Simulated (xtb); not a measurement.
# Si2P2H8 (charge +1): energy and gradient calculation

- system: Si2P2H8, charge +1, multiplicity 2
- method: GFN0-xTB (xtb 6.7.1)

The geometry is that of the parent species in another charge or spin state. The geometry comes from this level: GFN2-xTB.

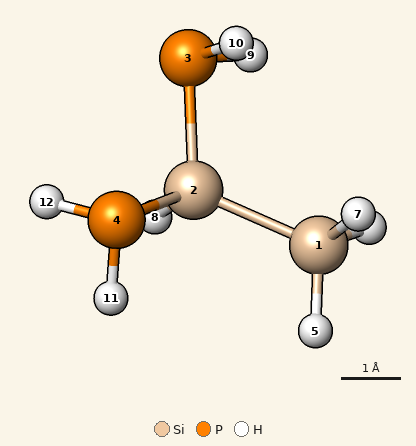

Figure 1. The structure as given in the input (ball-and-stick view, seen at a tilt; atoms are numbered from 1 in the order of the input). Bond lengths as drawn: H–P 1.38 Å, H–Si 1.46 to 1.48 Å, P–Si 2.26 Å and Si–Si 2.35 Å.

### Input file (struc.tmol)
```
$coord
     -1.473513945677      2.957874919309     -1.339456774396  si
     -0.277619664969     -0.769156327245      0.741339558691  si
      3.258605934782     -0.567957186756      3.111226194323  p
      0.420086117504     -3.863923007022     -2.117400328121  p
     -3.768378454161      2.613831381060     -2.845549598461  h
     -1.966940334078      4.977444125958      0.488834353918  h
      0.509451265938      3.875752692562     -3.041589786630  h
     -2.189852427739     -1.629454145481      2.592496373113  h
      2.598845852892      1.701036971082      4.219626155461  h
      4.696460748487      0.613310613747      1.277435962986  h
     -2.110956362036     -4.100233258907     -2.706824803653  h
      0.303773474534     -5.808545675568     -0.380118409968  h
$end
```

Run as:
```bash
xtb struc.tmol --chrg 1 -u 1 --gfn0 --grad > run.log 2> xtb.err
```

### Output
```
* xtb version 6.7.1
   ID    Z sym.   atoms
    1   14 si     1, 2
    2   15 p      3, 4
    3    1 h      5-12

           -------------------------------------------------
          |                Calculation Setup                |
           -------------------------------------------------

          program call               : xtb struc.tmol --chrg 1 -u 1 --gfn0 --grad
          coordinate file            : struc.tmol
          omp threads                :                     1

########################################################################
[WARNING] Please study the warnings concerning your input carefully
-1- prog_main_parseArguments: The use of '--gfn0' is discouraged, please use '--gfn 0' next time
########################################################################

           -------------------------------------------------
          |                 G F N 0 - x T B                 |
           -------------------------------------------------

      * Hamiltonian:
        H0-scaling (s, p, d)           2.000000    2.486800    2.270000
        zeta-weighting                 1.000000
      * Dispersion:
        s8                             2.850000
        a1                             0.800000
        a2                             4.600000
        s9                             0.000000
      * Repulsion:
        kExp                           1.500000
        rExp                           1.000000
      * Coulomb:
        alpha                          0.000000
        third order                    atomic
        anisotropic                    false
      * Polar bond correction:
        rad-shift                      0.053700
        strength                      -0.012900
        en-exp                         3.484700
        en-scale                       0.509700

          ...................................................
          :                      SETUP                      :
          :.................................................:
          :  # basis functions                  56          :
          :  # atomic orbitals                  52          :
          :  # shells                           28          :
          :  # electrons                        25          :
          :  electronic temp.          300.0000000     K    :
          :  accuracy                    1.0000000          :
          :  -> integral cutoff          0.2500000E+02      :
          :  -> integral neglect         0.1000000E-07      :
          ...................................................
  Checking positiv definite overlap ...  done.

         #    Occupation            Energy/Eh            Energy/eV
      -------------------------------------------------------------
         1        2.0000           -0.6451589             -17.5557
       ...           ...                  ...                  ...
         7        2.0000           -0.4754672             -12.9381
         8        2.0000           -0.4751411             -12.9292
         9        2.0000           -0.4602452             -12.5239
        10        2.0000           -0.4525311             -12.3140
        11        2.0000           -0.4192100             -11.4073
        12        1.9998           -0.3887314             -10.5779
        13        1.0002           -0.3728727             -10.1464 (HOMO)
        14                         -0.2606173              -7.0918 (LUMO)
        15                         -0.2540875              -6.9141
        16                         -0.2487485              -6.7688
        17                         -0.2347786              -6.3887
        18                         -0.2256168              -6.1393
       ...                                ...                  ...
        52                          1.2404196              33.7535
      -------------------------------------------------------------
                  HL-Gap            0.1122554 Eh            3.0546 eV
             Fermi-level            0.0000000 Eh            0.0000 eV

 EHT (total)                   0 d,  0 h,  0 min,  0.005 sec
 EHT setup                      ...        0 min,  0.000 sec (  1.542%)
 Coordination number            ...        0 min,  0.000 sec (  0.495%)
 EEQ model density              ...        0 min,  0.000 sec (  0.689%)
 D4 Dispersion                  ...        0 min,  0.000 sec (  2.263%)
 Integral evaluation            ...        0 min,  0.002 sec ( 30.373%)
 Cholesky factorization         ...        0 min,  0.000 sec (  0.775%)
 Zeroth order Hamiltonian       ...        0 min,  0.000 sec (  8.464%)
 Gradient calculation           ...        0 min,  0.003 sec ( 52.159%)

         :::::::::::::::::::::::::::::::::::::::::::::::::::::
         ::                     SUMMARY                     ::
         :::::::::::::::::::::::::::::::::::::::::::::::::::::
         :: total energy             -11.240817972563 Eh    ::
         :: gradient norm              0.037763994295 Eh/a0 ::
         :: HOMO-LUMO gap              3.054624102894 eV    ::
         ::.................................................::
         :: H0 energy                -12.643211155850 Eh    ::
         :: repulsion energy           0.122808666508 Eh    ::
         :: electrostat energy         1.282956332255 Eh    ::
         :: -> Gsolv                   0.000000000000 Eh    ::
         ::    -> Gsasa                0.000000000000 Eh    ::
         ::    -> Gshift               0.000000000000 Eh    ::
         :: dispersion energy         -0.003371815475 Eh    ::
         :: short-range corr.          0.000000000000 Eh    ::
         :: add. restraining           0.000000000000 Eh    ::
         :: total charge               1.000000000000 e     ::
         :::::::::::::::::::::::::::::::::::::::::::::::::::::

           -------------------------------------------------
          |                Property Printout                |
           -------------------------------------------------

    * Orbital Energies and Occupations

         #    Occupation            Energy/Eh            Energy/eV
      -------------------------------------------------------------
         1        2.0000           -0.6451589             -17.5557
         2        2.0000           -0.6244126             -16.9911
         3        2.0000           -0.6227752             -16.9466
         4        2.0000           -0.5634908             -15.3334
         5        2.0000           -0.5048788             -13.7385
         6        2.0000           -0.5031267             -13.6908
         7        2.0000           -0.4754672             -12.9381
         8        2.0000           -0.4751411             -12.9292
         9        2.0000           -0.4602452             -12.5239
        10        2.0000           -0.4525311             -12.3140
        11        2.0000           -0.4192100             -11.4073
        12        1.9998           -0.3887314             -10.5779
        13        1.0002           -0.3728727             -10.1464 (HOMO)
        14                         -0.2606173              -7.0918 (LUMO)
        15                         -0.2540875              -6.9141
        16                         -0.2487485              -6.7688
        17                         -0.2347786              -6.3887
        18                         -0.2256168              -6.1393
        19                         -0.2172981              -5.9130
        20                         -0.2055341              -5.5929
        21                         -0.1809738              -4.9245
        22                         -0.1464999              -3.9865
        23                         -0.1219419              -3.3182
        24                         -0.1166051              -3.1730
       ...                                ...                  ...
        52                          1.2404196              33.7535
      -------------------------------------------------------------
                  HL-Gap            0.1122554 Eh            3.0546 eV
             Fermi-level            0.0000000 Eh            0.0000 eV

     #   Z          covCN         q      C6AA      α(0)
     1  14 si       3.685     0.386   141.405    21.987
     2  14 si       3.697     0.305   144.262    22.203
     3  15 p        2.889     0.078   160.487    22.706
     4  15 p        2.889     0.067   160.958    22.740
     5   1 h        0.918    -0.012     3.283     2.834
     6   1 h        0.918    -0.013     3.302     2.842
     7   1 h        0.918    -0.019     3.411     2.889
     8   1 h        0.913    -0.023     3.496     2.925
     9   1 h        0.977     0.055     2.251     2.344
    10   1 h        0.977     0.049     2.322     2.381
    11   1 h        0.977     0.056     2.234     2.336
    12   1 h        0.977     0.070     2.081     2.254

 Mol. C6AA /au·bohr⁶  :       3900.233662
 Mol. C8AA /au·bohr⁸  :     190659.727665
 Mol. α(0) /au        :        110.440078

Wiberg/Mayer (AO) data.
largest (>0.10) Wiberg bond orders for each atom

 ---------------------------------------------------------------------------
     #   Z sym  total        # sym  WBO       # sym  WBO       # sym  WBO
 ---------------------------------------------------------------------------
     1  14 si   3.417 --     7 h    0.866     5 h    0.864     6 h    0.864
                             2 si   0.625
     2  14 si   3.769 --     3 p    1.054     4 p    1.021     8 h    0.833
                             1 si   0.625
     3  15 p    3.158 --     2 si   1.054     9 h    0.952    10 h    0.951
     4  15 p    3.135 --     2 si   1.021    12 h    0.955    11 h    0.953
     5   1 h    0.918 --     1 si   0.864
     6   1 h    0.917 --     1 si   0.864
     7   1 h    0.916 --     1 si   0.866
     8   1 h    0.936 --     2 si   0.833
     9   1 h    0.982 --     3 p    0.952
    10   1 h    0.983 --     3 p    0.951
    11   1 h    0.982 --     4 p    0.953
    12   1 h    0.984 --     4 p    0.955
 ---------------------------------------------------------------------------

Topologies differ in total number of bonds
Writing topology from bond orders to xtbtopo.mol

 dipole moment from electron density (au)
     X       Y       Z
  -0.4390   0.3871  -0.0679  total (Debye):    1.498

           -------------------------------------------------
          | TOTAL ENERGY              -11.240817972563 Eh   |
          | GRADIENT NORM               0.037763994295 Eh/α |
          | HOMO-LUMO GAP               3.054624102894 eV   |
           -------------------------------------------------

------------------------------------------------------------------------
------------------------------------------------------------------------
 total:
 *  cpu-time:     0 d,  0 h,  0 min,  0.016 sec
 * ratio c/w:     1.000 speedup
 SCF:
 *  cpu-time:     0 d,  0 h,  0 min,  0.006 sec
 * ratio c/w:     1.000 speedup
```

### Standard error
```
normal termination of xtb
```

### Summary

```csv
quantity,value
outcome,converged
electrons treated,25
total energy,−11.240818 hartree
dispersion energy,−0.003372 hartree
basis functions,56
largest force,1.298 eV/Å
hardware,"1 thread of Intel Xeon (Emerald Rapids), 360 GiB of memory available, shared host"
peak memory,0.07 GiB
```
